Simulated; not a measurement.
# SiS (SMILES [Si-]#[S+]): levels of theory compared

Wanted: a comparison of 6 runs (B2PLYP/STO-3G, SVWN5/STO-3G, UPBE0/STO-3G, revPBE/STO-3G, wB97M-V/STO-3G, BCCD(T)/STO-3G) of SiS. 

The results are computed with an electronic-structure code.

48 further runs of the same task are left out: 13 that didn't finish, 35 set aside as unsound or not needed.

## 1. The molecule

SiS has 2 atoms, charge 0, and is taken as a singlet. SMILES: `[Si-]#[S+]`. The S2–Si1 distance was set to 2.894 Å, away from the relaxed value.

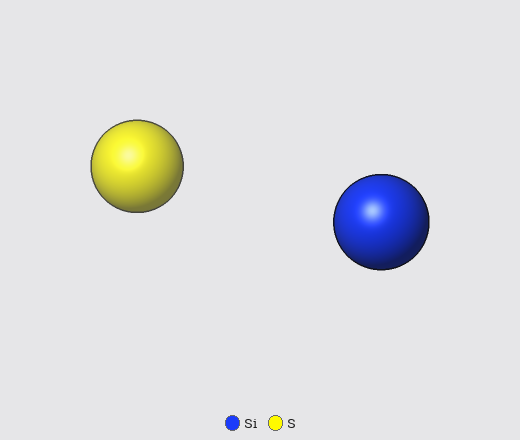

The structure, seen from a chosen angle (silicon blue, sulfur yellow).

## 2. A single-point energy at B2PLYP/STO-3G (run 1)

Contents of in.yaml:

```yaml
basis:
  gaussian: {orbitals: STO-3G}
crystal:
  periodic: [false, false, false]
  atoms:
    - symbol: Si
      position_ang: [0.000000, 0.000000, -0.964679]
    - symbol: S
      position_ang: [0.000000, 0.000000, 1.929321]
hamiltonian: {xc: {name: B2PLYP}}
correlation: {frozen_orbitals: {S: 5, Si: 5}}
accuracy: high
```

On the command line:

```
dft run in.yaml --threads 1 --pin off --max-ram 2610MiB --events-out events.jsonl --progress --plain --runs-dir runs
```

The log of the run:

```text
Warning: RAYON_NUM_THREADS=1 ignored (pool sized by the plan → 1); use --threads N
Functional definition: B2PLYP
  name "B2PLYP"
  parameter a = 0.53
  parameter c = 0.27
  exchange = (1 - a)*b88_x + a*exact_x
  correlation = (1 - c)*lyp_c + c*(mp2_os + mp2_ss)
280 factors; integrals over basis functions are off by at most 7.6e-9 eV
mean field evaluation 1: about -18468.2718 eV, gradient 3.3e1 eV
mean field evaluation 2: about -18468.2777 eV, gradient 3.3e1 eV
mean field evaluation 4: about -18467.0630 eV, gradient 3.2e1 eV
mean field evaluation 8: about -18484.5815 eV, gradient 2.3e0 eV
mean field evaluation 16: about -18484.7369 eV, gradient 2.4e-8 eV
mean field evaluation 32: about -18482.9867 eV, gradient 9.5e0 eV
mean field evaluation 64: about -18480.2898 eV, gradient 1.9e0 eV
mean field -18484.73688701 eV, -679.3015511928 hartree, gradient 3.6e-8 eV, S^2 0.000000; 6 other end points of the search recorded, 0 dependent functions left out; unrestricted orbitals would lower it
10 core orbitals not correlated: weight in the atoms' cores, before any rotation towards them, 1.000 or more for the frozen orbitals, at most 0.000 for the correlated occupied ones
reference -18484.73690331 eV, -679.3015517919 hartree; 5, 5 occupied and 3, 3 virtual orbitals, 280 factors
second order -6.98152708 eV of doubles, -0.00000000 eV of singles
Total energy: -18486.62191562 eV, -679.3708247166 hartree
```

It took 2.4 s on 1 thread of Arm Neoverse N1, shared host.

## 3. A single-point energy at SVWN5/STO-3G (run 2)

Contents of run.yaml:

```yaml
crystal:
  periodic: [false, false, false]
  atoms:
    - {symbol: Si, position_ang: [0.000000, 0.000000, -0.964679]}
    - {symbol: S, position_ang: [0.000000, 0.000000, 1.929321]}
basis:
  gaussian:
    orbitals: STO-3G
accuracy: high
hamiltonian:
  xc: {name: SVWN5}
```

On the command line:

```
dft run run.yaml --threads 1 --pin off --max-ram 2610MiB --events-out events.jsonl --progress --plain --runs-dir runs
```

The log of the run:

```text
Warning: RAYON_NUM_THREADS=1 ignored (pool sized by the plan → 1); use --threads N
Functional definition: SVWN5
  name "SVWN5"
  exchange = slater_x
  correlation = vwn5_c
280 factors; integrals over basis functions are off by at most 7.6e-9 eV
mean field evaluation 1: about -18407.6330 eV, gradient 3.8e1 eV
mean field evaluation 2: about -18283.6213 eV, gradient 4.8e1 eV
mean field evaluation 4: about -18400.9234 eV, gradient 3.1e1 eV
mean field evaluation 8: about -18424.7690 eV, gradient 1.9e-2 eV
mean field evaluation 16: about -18414.1058 eV, gradient 2.7e1 eV
mean field evaluation 32: about -18415.4258 eV, gradient 4.6e1 eV
mean field evaluation 64: about -18424.2094 eV, gradient 2.5e0 eV
mean field evaluation 96: about -18423.0919 eV, gradient 1.8e1 eV
mean field -18424.74238135 eV, -677.0967937755 hartree, gradient 1.8e-8 eV, S^2 0.000000; 6 other end points of the search recorded, 0 dependent functions left out
reference -18424.74238282 eV, -677.0967938296 hartree; 15, 15 occupied and 3, 3 virtual orbitals, 280 factors
Total energy: -18424.74238282 eV, -677.0967938296 hartree
```

Wall time 2.1 s (1 thread of Arm Neoverse N1, shared host).

Runs 3 to 5 aren't shown in full; the table further down has their settings and results.

## 4. A single-point energy at BCCD(T)/STO-3G (run 6)

Contents of input.yaml:

```yaml
crystal:
  periodic: [false, false, false]
  atoms:
    - {symbol: Si, position_ang: [0.000000, 0.000000, -0.964679]}
    - {symbol: S, position_ang: [0.000000, 0.000000, 1.929321]}
basis:
  gaussian: {orbitals: STO-3G}
accuracy: high
scf: {omitted_lower_state_checks: [cluster_reference, increment]}
correlation: {method: bccd_t, frozen_orbitals: {S: 5, Si: 5}}
```

On the command line:

```
dft run input.yaml --threads 1 --pin off --max-ram 2610MiB --events-out events.jsonl --progress --plain --runs-dir runs
```

The log of the run:

```text
Warning: RAYON_NUM_THREADS=1 ignored (pool sized by the plan → 1); use --threads N
[... 16 lines left out ...]
10 core orbitals not correlated: weight in the atoms' cores, before any rotation towards them, 1.000 or more for the frozen orbitals, at most 0.000 for the correlated occupied ones
[... 71 lines left out ...]
Total energy: -18463.79798917 eV, -678.5320608904 hartree
Checks for a lower state left out: cluster_reference, increment
```

Run time: 0.73 s. Hardware: 1 thread of Arm Neoverse N1, shared host.

## 5. Overview of the runs

```csv
run,level,frozen core orbitals,energy (Eh),wall time
1,B2PLYP/STO-3G,10,-679.370825,2.4 s
2,SVWN5/STO-3G,–,-677.096794,2.1 s
3,UPBE0/STO-3G,–,-679.435780,7.5 s
4,revPBE/STO-3G,–,-679.551220,2.9 s
5,wB97M-V/STO-3G,–,-679.681105,14 s
6,BCCD(T)/STO-3G,10,-678.532061,0.73 s
```

## 6. Outcome

| quantity | value |
| --- | --- |
| run 6: total energy | -678.53206 Eh |
| run 6: correlation energy (10 core orbitals frozen) | -42.6 mEh |
| run 6: (T) correction | -0.41 mEh |

In words: Totals of different functionals can't be ranked against each other. In runs 1, 6 the log says that unrestricted orbitals would lower the reference, so the values rest on an unstable closed-shell determinant (other closed-shell runs at this shape may share the fault). In runs 1, 2, 3, 4, 5, 6 the basis is minimal, so the values are rough. Spin contamination of the reference: run 3 ⟨S²⟩ = 1.21. Where it is this large, the reference is a mixture of spin states, and values that rest on it are in doubt. All runs together took 30 s, the longest 14 s.
